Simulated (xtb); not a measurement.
# Geometry relaxation of CH$_{4}$AlBO (part 1 of 2)

System: CH$_{4}$AlBO.
Method: GFN2-xTB (xtb 6.7.1).

The geometry comes from this level: GFN2-xTB.

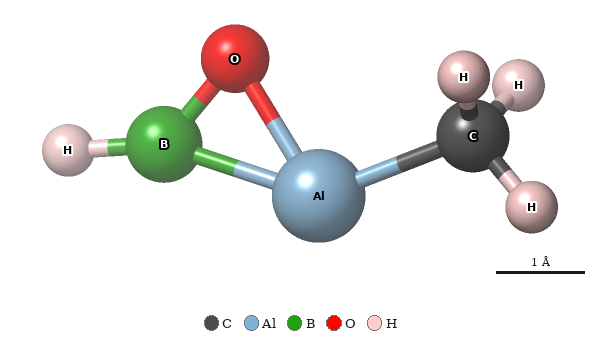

The input geometry (ball-and-stick view, seen at a tilt). Sticks mark near contacts.

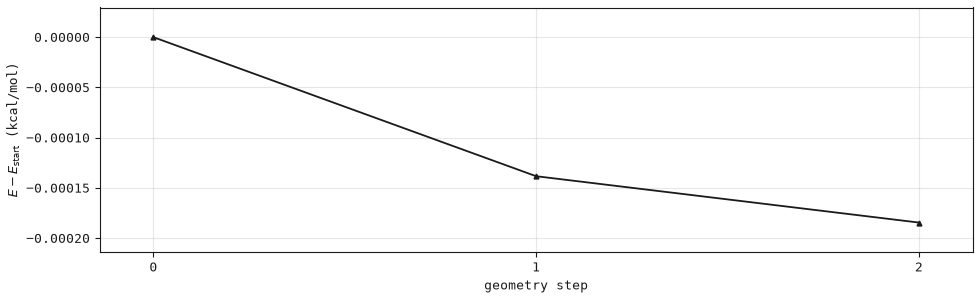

Progress of the relaxation, step by step (steps are counted from 0). Over 2 geometry steps the energy falls by next to nothing (0.0 kcal/mol). No atom moves by more than 0.005 Å after the best rigid fit.

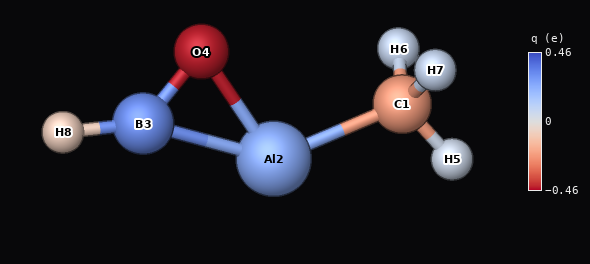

Mulliken charges, as the colour of each atom (ball-and-stick view, seen at a tilt; atoms are numbered from 1 in the order of the input). By element: C −0.22, Al +0.23, B +0.31, O −0.44 and H −0.07 to +0.07 e.

The input that produced these results follows, with the program's output.

Input file (mol.xyz):
```
8
start
C     -0.82712     1.24063    -0.41014
Al    -0.10331    -0.61214    -0.50550
B      1.11547    -1.88839     0.42481
O      1.03826    -0.73212     0.99974
H     -1.52307     1.44994    -1.23151
H     -1.36912     1.42126     0.52772
H     -0.03256     1.99692    -0.45805
H      1.70146    -2.87610     0.65293
```

Run as:
```bash
xtb mol.xyz -c 0 --gfn 2 --opt vtight > run.log
```

What the program printed:
```
* xtb version 6.7.1
   ID    Z sym.   atoms
    1    6 C      1
    2   13 Al     2
    3    5 B      3
    4    8 O      4
    5    1 H      5-8

           -------------------------------------------------
          |                Calculation Setup                |
           -------------------------------------------------

          program call               : xtb mol.xyz -c 0 --gfn 2 --opt vtight
          coordinate file            : mol.xyz
          omp threads                :                     1

           -------------------------------------------------
          |                 G F N 2 - x T B                 |
           -------------------------------------------------

      * Hamiltonian:
        H0-scaling (s, p, d)           1.850000    2.230000    2.230000
        zeta-weighting                 0.500000
      * Dispersion:
        s8                             2.700000
        a1                             0.520000
        a2                             5.000000
        s9                             5.000000
      * Repulsion:
        kExp                           1.500000    1.000000
        rExp                           1.000000
      * Coulomb:
        alpha                          2.000000
        third order                    shell-resolved
        anisotropic                    true
        a3                             3.000000
        a5                             4.000000
        cn-shift                       1.200000
        cn-exp                         4.000000
        max-rad                        5.000000

          ...................................................
          :                      SETUP                      :
          :.................................................:
          :  # basis functions                  26          :
          :  # atomic orbitals                  25          :
          :  # shells                           13          :
          :  # electrons                        20          :
          :  max. iterations                   250          :
          :  Hamiltonian                  GFN2-xTB          :
          :  restarted?                      false          :
          :  GBSA solvation                  false          :
          :  PC potential                    false          :
          :  electronic temp.          300.0000000     K    :
          :  accuracy                    1.0000000          :
          :  -> integral cutoff          0.2500000E+02      :
          :  -> integral neglect         0.1000000E-07      :
          :  -> SCF convergence          0.1000000E-05 Eh   :
          :  -> wf. convergence          0.1000000E-03 e    :
          :  Broyden damping             0.4000000          :
          :  net charge                          0          :
          :  unpaired electrons                  0          :
          ...................................................

 iter      E             dE          RMSdq      gap      omega  full diag
   1    -10.3469286 -0.103469E+02  0.143E+01    2.32       0.0  T
   2    -10.2424399  0.104489E+00  0.174E+01    1.64       1.0  T
   3    -10.5467091 -0.304269E+00  0.147E+01    2.09       1.0  T
   4    -10.3194061  0.227303E+00  0.106E+01    1.96       1.0  T
   5    -10.6038494 -0.284443E+00  0.518E+00    2.22       1.0  T
   6    -10.6359941 -0.321447E-01  0.201E+00    2.28       1.0  T
   7    -10.6387497 -0.275565E-02  0.790E-01    2.31       1.0  T
   8    -10.6399095 -0.115976E-02  0.327E-01    2.35       1.0  T
   9    -10.6400910 -0.181528E-03  0.854E-02    2.33       1.0  T
  10    -10.6400817  0.932752E-05  0.119E-01    2.33       1.0  T
  11    -10.6400923 -0.106435E-04  0.141E-02    2.33       2.5  T
  12    -10.6400926 -0.276702E-06  0.109E-02    2.33       3.2  T
  13    -10.6400927 -0.138036E-06  0.601E-03    2.33       5.9  T
  14    -10.6400928 -0.944529E-08  0.577E-04    2.33      61.3  T
  15    -10.6400928 -0.176540E-09  0.446E-04    2.33      79.4  T

   *** convergence criteria satisfied after 15 iterations ***

         #    Occupation            Energy/Eh            Energy/eV
      -------------------------------------------------------------
         1        2.0000           -0.6471425             -17.6096
       ...           ...                  ...                  ...
         4        2.0000           -0.4908695             -13.3572
         5        2.0000           -0.4656174             -12.6701
         6        2.0000           -0.4545145             -12.3680
         7        2.0000           -0.4517151             -12.2918
         8        2.0000           -0.4513996             -12.2832
         9        2.0000           -0.3961654             -10.7802
        10        2.0000           -0.3183185              -8.6619 (HOMO)
        11                         -0.2326608              -6.3310 (LUMO)
        12                         -0.2162604              -5.8847
        13                         -0.1620717              -4.4102
        14                         -0.1357046              -3.6927
        15                         -0.0528223              -1.4374
       ...                                ...                  ...
        25                          1.3091976              35.6251
      -------------------------------------------------------------
                  HL-Gap            0.0856577 Eh            2.3309 eV
             Fermi-level           -0.2754897 Eh           -7.4965 eV

 SCC (total)                   0 d,  0 h,  0 min,  0.008 sec
 SCC setup                      ...        0 min,  0.000 sec (  1.301%)
 Dispersion                     ...        0 min,  0.000 sec (  0.588%)
 classical contributions        ...        0 min,  0.000 sec (  0.219%)
 integral evaluation            ...        0 min,  0.001 sec ( 13.564%)
 iterations                     ...        0 min,  0.005 sec ( 58.553%)
 molecular gradient             ...        0 min,  0.002 sec ( 24.118%)
 printout                       ...        0 min,  0.000 sec (  1.488%)

         :::::::::::::::::::::::::::::::::::::::::::::::::::::
         ::                     SUMMARY                     ::
         :::::::::::::::::::::::::::::::::::::::::::::::::::::
         :: total energy             -10.533956969927 Eh    ::
         :: gradient norm              0.000336246276 Eh/a0 ::
         :: HOMO-LUMO gap              2.330863842245 eV    ::
         ::.................................................::
         :: SCC energy               -10.640093357210 Eh    ::
         :: -> isotropic ES            0.063629406187 Eh    ::
         :: -> anisotropic ES         -0.000021574162 Eh    ::
         :: -> anisotropic XC         -0.004400569867 Eh    ::
         :: -> dispersion             -0.002864290905 Eh    ::
         :: repulsion energy           0.106136387283 Eh    ::
         :: add. restraining           0.000000000000 Eh    ::
         :: total charge               0.000000000000 e     ::
         :::::::::::::::::::::::::::::::::::::::::::::::::::::

      -----------------------------------------------------------
     |                   =====================                   |
     |                        A N C O P T                        |
     |                   =====================                   |
     |               Approximate Normal Coordinate               |
     |                Rational Function Optimizer                |
      -----------------------------------------------------------
      -----------------------------------------------------------
     |                   =====================                   |
     |                        A N C O P T                        |
     |                   =====================                   |
     |               Approximate Normal Coordinate               |
     |                Rational Function Optimizer                |
      -----------------------------------------------------------

          ...................................................
          :                      SETUP                      :
          :.................................................:
          :   optimization level         verytight          :
          :   max. optcycles                   200          :
          :   ANC micro-cycles                  20          :
          :   degrees of freedom                18          :
          :.................................................:
          :   RF solver                   davidson          :
          :   write xtbopt.log                true          :
          :   linear?                        false          :
          :   energy convergence         0.1000000E-06 Eh   :
          :   grad. convergence          0.2000000E-03 Eh/α :
          :   maxmium RF displ.          1.0000000          :
          :   Hlow (freq-cutoff)         0.1000000E-01      :
          :   Hmax (freq-cutoff)         5.0000000          :
          :   S6 in model hess.         20.0000000          :
          ...................................................

generating ANC from exact Hessian ...
Using Lindh-Hessian (1995)
 Shifting diagonal of input Hessian by    8.4244419539054038E-003
 Lowest  eigenvalues of input Hessian
    0.000000    0.000000    0.000000    0.000000    0.000000    0.000000
    0.010000    0.012115    0.014325    0.026236    0.035542    0.041390
    0.055538    0.115137    0.115561    0.133090    0.232295    0.344873
 Highest eigenvalues
    0.667639    0.736485    0.838160    1.021745    1.034990    1.722019

........................................................................
.............................. CYCLE    1 ..............................
........................................................................

 iter      E             dE          RMSdq      gap      omega  full diag
   1    -10.6400928 -0.106401E+02  0.111E-04    2.33       0.0  T
   2    -10.6400928  0.510436E-10  0.231E-04    2.33     152.8  T
   3    -10.6400928 -0.915890E-10  0.118E-04    2.33     298.5  T
     SCC iter.                  ...        0 min,  0.001 sec
     gradient                   ...        0 min,  0.002 sec
 * total energy  :   -10.5339570 Eh     change       -0.3124310E-09 Eh
   gradient norm :     0.0003360 Eh/α   predicted     0.0000000E+00 (-100.00%)
   displ. norm   :     0.0038413 α      lambda       -0.2862718E-06
   maximum displ.:     0.0024285 α      in ANC's #2, #5, #6, ...

........................................................................
.............................. CYCLE    2 ..............................
........................................................................

 iter      E             dE          RMSdq      gap      omega  full diag
   1    -10.6401318 -0.106401E+02  0.127E-02    2.33       0.0  T
   2    -10.6401318 -0.257975E-07  0.910E-03    2.33       3.9  T
   3    -10.6401318 -0.203683E-08  0.533E-03    2.33       6.6  T
   4    -10.6401318  0.802528E-07  0.608E-03    2.33       5.8  T
   5    -10.6401319 -0.965508E-07  0.135E-03    2.33      26.1  T
   6    -10.6401319 -0.467561E-08  0.613E-04    2.33      57.6  T
   7    -10.6401319  0.523546E-10  0.399E-04    2.33      88.5  T
     SCC iter.                  ...        0 min,  0.002 sec
     gradient                   ...        0 min,  0.002 sec
 * total energy  :   -10.5339572 Eh     change       -0.2215828E-06 Eh
   gradient norm :     0.0001346 Eh/α   predicted    -0.1431974E-06 ( -35.38%)
   displ. norm   :     0.0044499 α      lambda       -0.1404347E-06
   maximum displ.:     0.0025988 α      in ANC's #2, #3, #4, ...

........................................................................
.............................. CYCLE    3 ..............................
........................................................................

 iter      E             dE          RMSdq      gap      omega  full diag
   1    -10.6401516 -0.106402E+02  0.128E-02    2.33       0.0  T
   2    -10.6401516 -0.166906E-07  0.707E-03    2.33       5.0  T
   3    -10.6401516  0.193956E-07  0.476E-03    2.33       7.4  T
   4    -10.6401516  0.172665E-07  0.455E-03    2.33       7.8  T
   5    -10.6401516 -0.423776E-07  0.140E-03    2.33      25.2  T
   6    -10.6401516 -0.292101E-08  0.850E-04    2.33      41.6  T
   7    -10.6401516 -0.668642E-09  0.223E-04    2.33     158.5  T
     SCC iter.                  ...        0 min,  0.002 sec
     gradient                   ...        0 min,  0.002 sec
 * total energy  :   -10.5339573 Eh     change       -0.9720302E-07 Eh
   gradient norm :     0.0001331 Eh/α   predicted    -0.7161169E-07 ( -26.33%)
   displ. norm   :     0.0045193 α      lambda       -0.1043102E-06
   maximum displ.:     0.0033411 α      in ANC's #2, #3, #1, ...

   *** GEOMETRY OPTIMIZATION CONVERGED AFTER 3 ITERATIONS ***
```

The xtb run behind this (8 atoms in its input) needed 0.09 s (wall time) on one thread of Intel Xeon at 2.7 GHz. The host was shared with other jobs, which can slow a run.
